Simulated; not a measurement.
# From Si to Sn: the dipole moment

Gas-phase molecules, one atom swapped for its congeners: Si(CH3)2F2 (difluorodimethylsilane); Ge(CH3)2F2; Sn(CH3)2F2 (dimethyltin fluoride). All are singlets with charge 0.

Shapes, held fixed at every level: PBE0-D4/def2-TZVP. Programs: an electronic-structure code. Values in D.

```tsv
level	Si(CH3)2F2	Ge(CH3)2F2	Sn(CH3)2F2
PBE-D4/def2-TZVPP	2.24	3.27	4.13
r2SCAN-D4/def2-TZVPP	2.29	3.37	4.25
B3LYP-D4/def2-TZVPP	2.32	3.42	4.31
wB97M-V/def2-TZVPP	2.29	3.40	4.29
```

At wB97M-V/def2-TZVPP the dipole moment rises at every step, from 2.29 to 4.29 D. Every level shows the same order. For atoms past krypton def2 sets carry core potentials with scalar relativity. Relativity is left out for Ge.

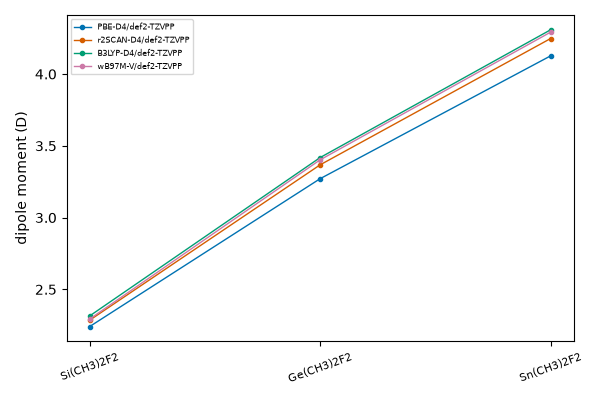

The trend along the series, level by level.

Cost: 12 timed runs behind this (inputs of 11 atoms) took 1.8 to 10 s of wall time each (median 4 s), on 4 threads of Arm Neoverse V2 or Intel Xeon Platinum 8488C (where recorded). Some hosts were shared with other jobs. The program was a development build.
